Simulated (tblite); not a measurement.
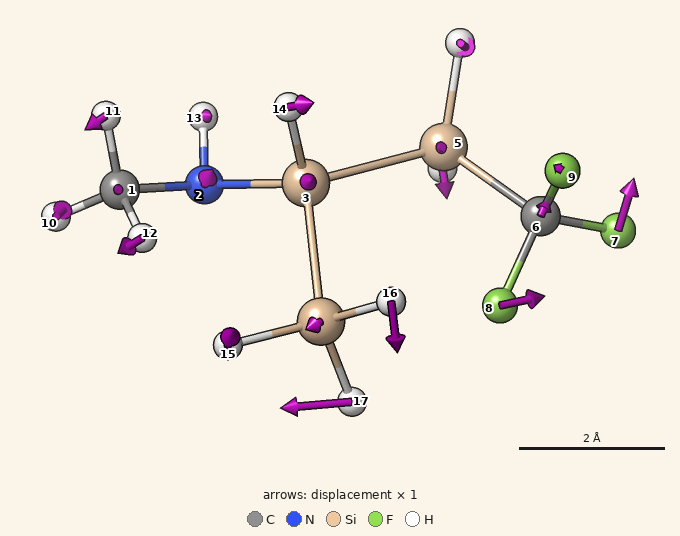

A relaxation of C$_{2}$H$_{10}$F$_{3}$NSi$_{3}$. The starting structure is drawn; purple arrows show the displacements, at their true length. The two geometries are superimposed by the best rigid fit.

Style: ball-and-stick. Shown from a free direction.

Method: GFN2-xTB geometry optimisation, gas phase in tblite. 

### Describe the change and its energy.

The energy falls by 113.6 kJ/mol in 158 geometry steps. An H atom moves most after the best rigid fit: 1.02 Å. By element the largest moves are H 1.02 Å, F 0.79 Å, N 0.42 Å, Si 0.31 Å, C 0.28 Å. Near-neighbour distances that change, for instance: Si–Si 2.227 → 2.320 Å, Si–Si 2.255 → 2.334 Å, C–Si 1.882 → 1.941 Å, H–N 1.065 → 1.010 Å. Among the angles between lasting bonds that change: C–N–Si 105.4° → 122.6°, Si–Si–H 107.4° → 121.4°, N–Si–Si 113.6° → 101.5°. Among other motions, groups turn about C–Si by about 30°, Si–Si by about 20°, Si–Si by about 20°.

The GFN2-xTB geometry optimisation behind this (19 atoms in its input) took 1.3 s of wall time on one thread of Arm Neoverse V2, with a peak memory of 0.18 GiB. The host was shared with other jobs.
